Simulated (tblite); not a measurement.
**Run report: CH$_{6}$Al$_{2}$Cl$_{2}$, molecular dynamics (part 1 of 2)**

- system: CH$_{6}$Al$_{2}$Cl$_{2}$, SMILES [CH3][AlH-]1[Cl+][AlH2-][Cl+]1
- method: GFN2-xTB Langevin dynamics, gas phase (tblite 0.8.0)

It belongs to a series of runs on one base structure; here: H on Al replaced by CH3.

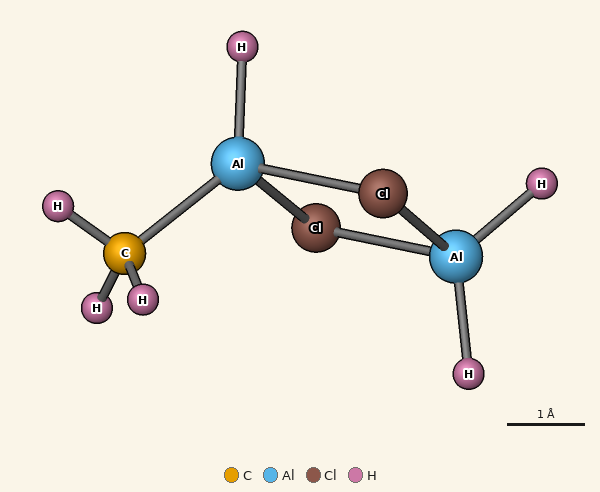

Fig. 1: The structure as given in the input (ball-and-stick view, seen at a tilt). Sticks mark near contacts.

**Input**
```
{"job": {"kind": "md", "xc": "GFN2-xTB", "basis": "xTB", "temperature": 400, "steps": 2000, "every": 50}, "charge": 0, "multiplicity": 1}
C     -2.093263    -0.400080    -0.097128
Al    -0.547140     0.833100    -0.062087
Cl     0.964200     0.209353     1.457254
Al     2.394878    -0.287751    -0.106166
Cl     0.954145     0.322781    -1.625852
H     -2.205594    -0.950606    -1.038743
H     -3.018031     0.170560     0.029853
H     -2.089018    -1.156099     0.697494
H     -0.473211     2.369202    -0.000159
H      2.551188    -1.820912    -0.162431
H      3.567270     0.713123    -0.078077
```

The first line tells a small driver script what to run in tblite; the rest is the geometry in Å.

Launch command:
```bash
OMP_NUM_THREADS=1 python <driver script> task.json out
```

**Log**
```
t/fs     T/K      E/eV
    0.0   350.9   -452.49615
   25.0   222.7   -452.25554
   50.0   301.5   -452.16690
   75.0   430.8   -452.20339
  100.0   524.3   -452.24722
  125.0   268.2   -452.01330
  150.0   419.9   -452.09014
  175.0   323.5   -451.96636
  200.0   383.3   -452.01896
  225.0   388.8   -452.02246
  250.0   486.1   -452.09594
  275.0   392.1   -452.02225
  300.0   385.6   -452.13164
  325.0   411.5   -452.11414
  350.0   428.4   -452.15268
  375.0   291.1   -451.96783
  400.0   354.8   -451.97644
  425.0   429.7   -452.06194
  450.0   382.1   -451.88752
  475.0   630.7   -451.96260
  500.0   480.5   -452.05459
  525.0   296.4   -451.88522
  550.0   526.1   -452.14345
  575.0   437.9   -451.98517
  600.0   361.5   -451.88288
  625.0   549.8   -452.23720
  650.0   375.5   -452.05465
  675.0   360.0   -452.06340
  700.0   291.0   -452.13428
  725.0   287.2   -452.12427
  750.0   410.8   -452.18459
  775.0   324.6   -452.13069
  800.0   479.2   -452.22915
  825.0   455.1   -452.27210
  850.0   410.5   -451.97161
  875.0   469.7   -452.02002
  900.0   376.7   -452.12777
  925.0   413.5   -452.21692
  950.0   327.6   -452.11118
  975.0   551.1   -452.18618
 1000.0   432.5   -451.99491
```

**Trajectory as extended XYZ (Å, eV, eV/Å), 41 frames, from step=0 to step=40**
```
11
Properties=species:S:1:pos:R:3:forces:R:3 step=0 time_fs=0.0 energy=-452.49615 temperature=350.9
C    -2.0933   -0.4001   -0.0971    0.0024   0.0017  -0.0024
Al   -0.5471    0.8331   -0.0621   -0.0059  -0.0035   0.0042
Cl    0.9642    0.2094    1.4573   -0.0029   0.0031   0.0027
Al    2.3949   -0.2878   -0.1062    0.0023   0.0018  -0.0092
Cl    0.9541    0.3228   -1.6259    0.0076  -0.0042   0.0048
H    -2.2056   -0.9506   -1.0387    0.0059  -0.0015   0.0004
H    -3.0180    0.1706    0.0299   -0.0010  -0.0006   0.0053
H    -2.0890   -1.1561    0.6975   -0.0043   0.0040  -0.0034
H    -0.4732    2.3692   -0.0002   -0.0003   0.0003  -0.0009
H     2.5512   -1.8209   -0.1624   -0.0017  -0.0007  -0.0021
H     3.5673    0.7131   -0.0781   -0.0020  -0.0002   0.0005
11
Properties=species:S:1:pos:R:3:forces:R:3 step=1 time_fs=25.0 energy=-452.25554 temperature=222.7
C    -2.1364   -0.4593   -0.1281   -0.9165  -0.4077   1.1952
Al   -0.5621    0.7959   -0.0708   -0.6903   0.5569   0.1662
Cl    0.9765    0.2157    1.4878   -0.4813   0.1400   0.0399
Al    2.3587   -0.3036   -0.0673   -0.0408  -0.1408  -0.0101
Cl    0.9595    0.3610   -1.6059    0.0408  -0.2344  -0.0750
H    -1.9278   -1.1128   -0.9832   -0.2397  -0.2076  -0.0139
H    -3.2049   -0.0811   -0.2486    1.3968  -0.1087  -0.0797
H    -2.2548   -1.1550    0.7923    0.4328   0.8038  -1.1857
H    -0.5679    2.3908   -0.1604    0.1124  -0.5785   0.1646
H     2.5224   -1.8454    0.0034    0.0430   0.1169  -0.1414
H     3.4324    0.7758   -0.0149    0.3429   0.0601  -0.0601
11
Properties=species:S:1:pos:R:3:forces:R:3 step=2 time_fs=50.0 energy=-452.16690 temperature=301.5
C    -2.0334   -0.6166   -0.0677   -1.4075   1.4082  -0.8741
Al   -0.6122    0.7366   -0.0945    0.4137   0.0248   0.1646
Cl    0.8660    0.2423    1.5153    0.3423  -0.2041  -0.2074
Al    2.3623   -0.3196    0.0254   -0.2541   0.3361  -0.3804
Cl    0.9505    0.3859   -1.6252    0.0353  -0.1284   0.5125
H    -2.1652   -1.3950   -0.8507    0.0161   0.5646   0.3454
H    -2.8033    0.2716   -0.3115    0.8949  -1.4749   0.0058
H    -2.4722   -0.9947    0.8445    0.1765  -0.2566   0.3473
H    -0.6879    2.2876    0.1261   -0.0725  -0.3205  -0.1807
H     2.6120   -1.8360   -0.2155   -0.1092   0.1817   0.1530
H     3.4763    0.7613   -0.0238   -0.0355  -0.1309   0.1140
11
Properties=species:S:1:pos:R:3:forces:R:3 step=3 time_fs=75.0 energy=-452.20339 temperature=430.8
C    -2.0503   -0.6895   -0.0587   -0.0555  -0.4095  -0.7818
Al   -0.5896    0.6316   -0.0809   -1.1918   0.3407  -0.7368
Cl    0.7619    0.2371    1.4879    0.0833   0.1934   1.1148
Al    2.2243   -0.2716    0.0602    0.7081  -0.5344  -0.4845
Cl    0.9666    0.3532   -1.6187    0.3754  -0.2866  -0.0279
H    -1.7666   -1.5817   -0.6526   -0.2055   0.2326  -0.2662
H    -3.1043   -0.4491   -0.3087    0.7163  -0.0097   0.0990
H    -2.0359   -1.1146    0.9249   -0.3087  -0.1741   1.0660
H    -0.6910    2.1239   -0.2821   -0.0039   0.5150   0.1811
H     2.1675   -1.8298    0.1635    0.0711   0.0364  -0.1429
H     3.5566    0.5044    0.1755   -0.1889   0.0962  -0.0209
11
Properties=species:S:1:pos:R:3:forces:R:3 step=4 time_fs=100.0 energy=-452.24722 temperature=524.3
C    -1.9842   -0.9154   -0.0749    1.2851   0.1414   0.2432
Al   -0.6735    0.6311   -0.1218   -0.1004  -0.2884   0.1687
Cl    0.6943    0.2579    1.5673    0.3826  -0.0156  -0.2813
Al    2.1957   -0.3057    0.0169    0.8138   0.3218   0.7792
Cl    1.0502    0.2846   -1.6028   -0.8506   0.3458  -0.4943
H    -1.6748   -1.7571   -0.6962    0.0829  -0.0643  -0.3270
H    -2.9205   -0.5772   -0.4431   -1.0406   0.1610  -0.2439
H    -2.1221   -1.3793    0.9107   -0.0957   0.3286   0.0504
H    -0.6560    2.1852   -0.1479   -0.1763  -0.1758  -0.1043
H     2.0814   -1.8364   -0.0077    0.2710  -0.2172   0.1059
H     3.4996    0.6598    0.0513   -0.5717  -0.5375   0.1033
11
Properties=species:S:1:pos:R:3:forces:R:3 step=5 time_fs=125.0 energy=-452.01330 temperature=268.2
C    -1.8728   -0.9909   -0.1982    0.9893  -0.7944   1.3144
Al   -0.7769    0.5895   -0.1277    0.9243   0.0514  -0.1993
Cl    0.6319    0.2318    1.5786    0.2410   0.0181  -0.8039
Al    2.2478   -0.3726    0.0147    0.4777  -0.4259   0.2719
Cl    1.0413    0.2859   -1.6368   -0.2511   0.0052   0.5136
H    -1.6391   -1.8392   -0.8078    0.1933  -0.4361  -0.7043
H    -2.8261   -0.6397   -0.4841   -1.3750   0.0120   0.0578
H    -1.8465   -1.4501    0.8356   -0.6402   0.4799  -0.6130
H    -1.2467    1.9912   -0.4733    0.2173   0.2624   0.1451
H     2.7314   -1.9202   -0.0173   -0.6287   0.6218   0.0179
H     3.4164    0.5917    0.3110   -0.1480   0.2056  -0.0003
11
Properties=species:S:1:pos:R:3:forces:R:3 step=6 time_fs=150.0 energy=-452.09014 temperature=419.9
C    -1.9056   -1.2218   -0.2692    0.6271   0.4882  -0.3390
Al   -0.7927    0.5453   -0.1600   -0.0599  -1.8388   0.0218
Cl    0.6039    0.1375    1.4696    0.3561  -0.0303   0.3022
Al    2.2483   -0.3723    0.1181   -0.7200   0.5470  -0.0212
Cl    1.0232    0.2390   -1.5861   -0.2279   0.0953   0.1853
H    -1.5091   -1.7326   -1.1765   -0.3973   0.2958   0.0416
H    -2.9957   -1.0375   -0.4169    0.7075  -0.4909   0.2617
H    -1.6788   -1.9943    0.5123   -0.5469   0.8685  -0.2326
H    -0.7526    2.0228    0.0045   -0.3217   0.7586  -0.2082
H     2.0796   -1.8755    0.1017    0.4507  -0.4699  -0.0033
H     3.3755    0.6588    0.3104    0.1323  -0.2234  -0.0083
11
Properties=species:S:1:pos:R:3:forces:R:3 step=7 time_fs=175.0 energy=-451.96636 temperature=323.5
C    -1.8200   -1.2016   -0.3902   -1.3843  -0.3752  -0.2283
Al   -0.7901    0.4284   -0.2158   -0.5100   1.5647  -0.8797
Cl    0.5722    0.0643    1.4045   -0.2050   0.2639   1.6431
Al    2.1966   -0.3971    0.1976    1.5329  -0.8627  -0.8143
Cl    0.9933    0.2376   -1.4984    0.1912   0.0794  -0.5362
H    -1.7134   -1.8241   -1.2985   -0.1481   0.3467   0.1902
H    -2.9356   -1.1664   -0.1434    1.3902  -0.1744  -0.2094
H    -1.2902   -1.7634    0.3788   -0.3103  -0.6427   0.4257
H    -1.0906    2.0192   -0.2452    0.2475  -0.7788   0.1659
H     2.3999   -1.9473    0.1203   -0.4900   0.0149   0.0863
H     3.6160    0.2033    0.2309   -0.3142   0.5643   0.1567
11
Properties=species:S:1:pos:R:3:forces:R:3 step=8 time_fs=200.0 energy=-452.01896 temperature=383.3
C    -1.9648   -1.2989   -0.5211   -0.3311   3.0935  -0.9932
Al   -0.8320    0.4342   -0.3419   -0.3100  -1.0979   0.6130
Cl    0.5515    0.0235    1.5289    0.0528  -0.0619  -0.6076
Al    2.3091   -0.4975    0.1481   -1.1783   0.4009   0.5464
Cl    1.0060    0.2202   -1.4603    0.3112  -0.0961  -0.3757
H    -2.0933   -1.5903   -1.5609    0.2004  -0.3484  -0.1549
H    -2.9671   -0.9259   -0.2538    0.0012  -0.1787   0.1764
H    -1.7477   -2.1089    0.0865    0.4492  -1.5534   0.9752
H    -1.2615    1.9268   -0.3376    0.1880  -0.2223   0.0003
H     2.3626   -2.0890    0.1402    0.3277   0.6174  -0.0596
H     3.1784    0.7762    0.4324    0.2890  -0.5530  -0.1202
11
Properties=species:S:1:pos:R:3:forces:R:3 step=9 time_fs=225.0 energy=-452.02246 temperature=388.8
C    -2.0762   -1.2239   -0.6546    0.8309   0.2560  -0.6383
Al   -0.8473    0.2966   -0.3898    0.5683  -0.2757   0.3048
Cl    0.5361    0.0214    1.4787    0.3117  -0.4959  -0.1638
Al    2.3463   -0.4757    0.1934   -0.7984   0.1169   0.1043
Cl    1.0844    0.2235   -1.4309    0.0025  -0.3715  -0.6273
H    -2.3437   -1.3524   -1.7298    0.3141  -0.3927   0.6829
H    -2.9842   -1.0943   -0.1295   -1.1660   0.3124   0.5232
H    -1.6250   -2.1034   -0.1812    0.0159  -0.3501  -0.5539
H    -0.8918    1.7721   -0.2660   -0.3802   0.8266   0.0290
H     2.9790   -1.8369    0.0496   -0.3220  -0.6135   0.0597
H     3.3744    0.5740    0.2397    0.6232   0.9875   0.2794
11
Properties=species:S:1:pos:R:3:forces:R:3 step=10 time_fs=250.0 energy=-452.09594 temperature=486.1
C    -2.0777   -1.2131   -0.7817    2.0297  -0.3675   0.9515
Al   -0.7628    0.2586   -0.3535   -0.8833   0.3055  -0.0903
Cl    0.5232   -0.0168    1.4163   -0.4924   0.2298   0.6146
Al    2.2990   -0.3984    0.2822    0.2835   1.1551   0.1217
Cl    1.1416    0.1404   -1.4744    0.1079   0.1164  -0.4850
H    -2.2776   -1.1856   -1.8463   -0.0940  -0.6420  -0.0628
H    -2.9702   -1.0497   -0.2462   -1.2769   0.5330   0.3834
H    -1.7513   -2.2113   -0.3388   -0.1849   0.6492  -1.1847
H    -1.2583    1.7755   -0.3567    0.4758  -0.4614   0.0490
H     2.2535   -1.8650    0.3160    0.3839  -1.2459  -0.0715
H     3.4752    0.5770    0.6866   -0.3492  -0.2724  -0.2258
11
Properties=species:S:1:pos:R:3:forces:R:3 step=11 time_fs=275.0 energy=-452.02225 temperature=392.1
C    -1.9313   -1.2192   -0.8934   -0.0110  -0.7996   0.6283
Al   -0.8104    0.2213   -0.2733    1.2275   0.8401  -0.0706
Cl    0.4640   -0.0376    1.4998    0.2725  -0.2062  -0.0133
Al    2.2838   -0.3736    0.3089    0.6121  -0.4443  -0.5300
Cl    1.1843    0.1009   -1.5640   -0.1260  -0.0625   0.7191
H    -1.8254   -1.0947   -1.9908   -0.7411  -0.4046   0.4460
H    -2.9288   -1.0590   -0.4608   -0.1954   0.2148  -0.8293
H    -1.7444   -2.2736   -0.5802    0.2787   0.5016  -0.5303
H    -0.8680    1.7744   -0.2398   -0.2593  -0.1675  -0.0021
H     2.6021   -2.0279    0.0984   -0.2612   1.1073   0.3312
H     3.4737    0.7012    0.6831   -0.7968  -0.5790  -0.1489
11
Properties=species:S:1:pos:R:3:forces:R:3 step=12 time_fs=300.0 energy=-452.13164 temperature=385.6
C    -1.8453   -1.3526   -0.8965   -0.4113   1.5047   0.1435
Al   -0.7729    0.2467   -0.2526    0.2222  -2.1769  -0.1892
Cl    0.4495   -0.1039    1.5505    0.1262   0.0743  -0.4038
Al    2.2858   -0.3117    0.2774    0.2418  -0.4197   0.6673
Cl    1.2483   -0.0044   -1.5317   -0.5723   0.2174   0.0592
H    -1.5119   -1.4626   -1.9582   -0.9040  -0.0626   0.4608
H    -2.9624   -1.1293   -0.7408    1.4052  -0.2929  -0.8465
H    -1.6934   -2.2944   -0.4142    0.2339  -0.6627   0.2899
H    -1.1998    1.6229   -0.1729   -0.1937   1.4454   0.0139
H     2.6917   -1.8505    0.4636   -0.0857   0.5697  -0.1144
H     3.1743    0.9227    0.6366   -0.0624  -0.1968  -0.0807
11
Properties=species:S:1:pos:R:3:forces:R:3 step=13 time_fs=325.0 energy=-452.11414 temperature=411.5
C    -1.7462   -1.4283   -0.8369   -0.7199   0.8934   0.0953
Al   -0.6794    0.1553   -0.3082   -0.2763   0.4511  -0.5854
Cl    0.4187   -0.1587    1.4940    0.0210   0.1697   0.7757
Al    2.2798   -0.1780    0.4014   -0.7545   0.2226  -0.3835
Cl    1.2252   -0.1009   -1.4615   -0.1072   0.1783  -0.2778
H    -1.5332   -1.8784   -1.8211   -0.5032   0.3875   0.1503
H    -2.8111   -1.0360   -0.7262    0.9256  -0.7171  -0.6204
H    -1.6747   -2.2469   -0.1422   -0.0200  -0.4885   0.4914
H    -0.9534    1.7328   -0.2030    0.0666  -0.6005  -0.1308
H     2.6655   -1.5311    0.7132    0.6522  -1.5755   0.3037
H     3.1756    0.9706    0.3784    0.7155   1.0789   0.1814
11
Properties=species:S:1:pos:R:3:forces:R:3 step=14 time_fs=350.0 energy=-452.15268 temperature=428.4
C    -1.8229   -1.5139   -0.8131    0.0156   1.2170   1.0033
Al   -0.6159    0.0669   -0.4911   -1.5227   0.3141   0.3455
Cl    0.3994   -0.2139    1.5288    0.3383  -0.0109  -0.0226
Al    2.3519   -0.1039    0.5303    0.2361   0.1006   0.0035
Cl    1.2347   -0.1224   -1.4030    1.2300   0.0123  -0.4467
H    -1.4051   -2.1771   -1.5360   -0.1822  -0.4660  -0.9851
H    -2.8963   -1.2397   -0.9871    0.9919  -0.6132   0.0589
H    -1.7129   -2.0895    0.1203   -0.5599  -0.0216   0.0805
H    -0.9385    1.6181   -0.4541    0.1274  -0.4075  -0.0076
H     3.2130   -1.4773    0.4569   -0.4428   0.6753   0.1312
H     2.9417    1.3942    0.8144   -0.2317  -0.8003  -0.1610
11
Properties=species:S:1:pos:R:3:forces:R:3 step=15 time_fs=375.0 energy=-451.96783 temperature=291.1
C    -1.8686   -1.5404   -0.7241    0.0280   0.5289   0.4189
Al   -0.7104    0.0008   -0.4883    1.3241  -1.3544   0.4199
Cl    0.4520   -0.2372    1.5959   -0.1450  -0.1805  -0.3696
Al    2.3540   -0.0869    0.6071    0.9747  -0.1747  -0.0498
Cl    1.3356   -0.1988   -1.4151   -0.1223   0.1751   0.5044
H    -1.5405   -2.2255   -1.4784   -0.0311  -0.4456  -0.6870
H    -2.8101   -1.0492   -1.0315    0.0126  -0.7160   0.2740
H    -1.9476   -2.1361    0.1976   -0.5029   0.2096  -0.1788
H    -0.9280    1.4142   -0.3850   -0.3413   1.6665  -0.0452
H     3.5555   -1.3156    0.5266   -1.1160   0.8594   0.0855
H     2.7794    1.4008    1.0800   -0.0808  -0.5683  -0.3722
11
Properties=species:S:1:pos:R:3:forces:R:3 step=16 time_fs=400.0 energy=-451.97644 temperature=354.8
C    -1.9539   -1.6073   -0.6606    1.9558   0.3388  -0.0507
Al   -0.6489   -0.0183   -0.4088   -0.2658  -0.5853  -0.7948
Cl    0.4977   -0.2716    1.5633   -0.4799   0.3826  -0.1550
Al    2.4348   -0.1005    0.6037   -1.2797   0.3488  -0.8977
Cl    1.4078   -0.2530   -1.3572   -0.0823  -0.0124   0.2725
H    -1.6591   -2.2602   -1.5141   -0.1302   0.2367   0.5928
H    -2.8146   -1.0690   -1.0059   -0.8089  -0.0821   0.2472
H    -2.0814   -2.2379    0.2368   -0.4640   0.2741  -0.5128
H    -0.9941    1.4032   -1.1085    0.2118  -0.4778   0.7124
H     3.1242   -1.2987    0.9846    0.9025  -1.4503   0.4275
H     2.9866    1.2599    0.5993    0.4409   1.0269   0.1586
11
Properties=species:S:1:pos:R:3:forces:R:3 step=17 time_fs=425.0 energy=-452.06194 temperature=429.7
C    -1.8756   -1.5497   -0.5588    0.6322  -1.2398  -1.7081
Al   -0.5950   -0.1332   -0.4397    0.3575   1.5594   0.5440
Cl    0.4190   -0.2432    1.5369    0.6006   0.0268   0.0676
Al    2.5410   -0.1760    0.5516   -0.4275   0.1069   0.8631
Cl    1.4273   -0.2952   -1.2492    0.3109  -0.1406  -0.8606
H    -1.6136   -2.2383   -1.4620   -0.3417   0.5191   1.4336
H    -2.8655   -1.1904   -0.8192   -0.2343  -0.1763   0.5552
H    -1.7669   -2.1069    0.3879   -0.7029  -0.1746  -0.4842
H    -0.7978    1.4323   -0.5604    0.0130  -0.3856  -0.1255
H     3.2503   -1.5366    0.9529   -0.1658   0.4697  -0.2074
H     3.0756    1.3141    0.7387   -0.0421  -0.5649  -0.0779
11
Properties=species:S:1:pos:R:3:forces:R:3 step=18 time_fs=450.0 energy=-451.88752 temperature=382.1
C    -1.8209   -1.7017   -0.5553    1.6432   0.3537  -1.8152
Al   -0.5032   -0.0675   -0.3542   -1.4598  -1.9407  -0.7733
Cl    0.4388   -0.2573    1.5253    0.5255   0.1570   0.9161
Al    2.4747   -0.2839    0.6057    1.2072  -0.3931   0.8298
Cl    1.4755   -0.3761   -1.2576    0.2491   0.0339  -0.7364
H    -1.7014   -2.4430   -1.4564   -0.0911   1.1774   1.5676
H    -2.7910   -1.2387   -0.6989   -0.2622  -0.1908   0.2955
H    -1.7376   -2.2623    0.3632   -0.4874  -0.3916   0.2247
H    -0.9058    1.3098   -0.7207   -0.0121   0.8678  -0.0588
H     3.2158   -1.7883    0.9759   -0.6864   1.0996  -0.2963
H     3.3016    1.1294    0.8422   -0.6259  -0.7732  -0.1535
11
Properties=species:S:1:pos:R:3:forces:R:3 step=19 time_fs=475.0 energy=-451.96260 temperature=630.7
C    -1.6132   -1.6524   -0.5281   -0.3704   0.1147  -2.7709
Al   -0.5501   -0.1018   -0.3726    1.5115   1.6069  -0.1986
Cl    0.5406   -0.2686    1.5966   -1.1610   0.2703   0.0520
Al    2.4053   -0.3744    0.6802   -0.1234   0.2072  -0.9883
Cl    1.5663   -0.4343   -1.3990   -0.2793   0.2084   0.7622
H    -1.3007   -2.1700   -1.4975   -0.2067   0.1129   1.0700
H    -2.5893   -1.2507   -0.8224   -0.2799  -0.1462   0.2267
H    -1.7274   -2.3452    0.2373   -0.2736  -1.3449   1.1691
H    -0.7755    1.4055   -0.9136    0.1062  -0.6877   0.4942
H     2.9471   -1.7100    0.9160    0.5357  -1.1704   0.1348
H     3.0590    0.8590    1.1744    0.5409   0.8287   0.0489
11
Properties=species:S:1:pos:R:3:forces:R:3 step=20 time_fs=500.0 energy=-452.05459 temperature=480.5
C    -1.6460   -1.7857   -0.5801    1.0966   1.8189   0.8640
Al   -0.3587   -0.0785   -0.3412   -0.6759  -0.7947  -0.2195
Cl    0.5178   -0.2643    1.6731    0.5226  -0.3761  -0.2172
Al    2.4647   -0.4829    0.6090   -0.4370  -0.4327  -0.0847
Cl    1.6347   -0.4337   -1.4345   -0.4124   0.0034   0.6167
H    -1.4490   -2.4629   -1.3798    0.4790  -0.6111  -0.3857
H    -2.6800   -1.5263   -0.6874   -0.6554   0.4015   0.0020
H    -1.5571   -2.2662    0.4059    0.0315  -0.2997  -0.2715
H    -0.3660    1.4988   -0.2248   -0.2448  -0.3064  -0.4333
H     3.0677   -1.9103    0.8420   -0.0970   0.3346   0.0043
H     3.0909    0.8835    0.7826    0.3928   0.2623   0.1249
```

Time and hardware: the tblite run behind this (11 atoms in its input) took 47 s of wall time on one thread of Intel Xeon at 2.5 GHz, with a peak memory of 0.18 GiB. The host was shared, so the time is rough.
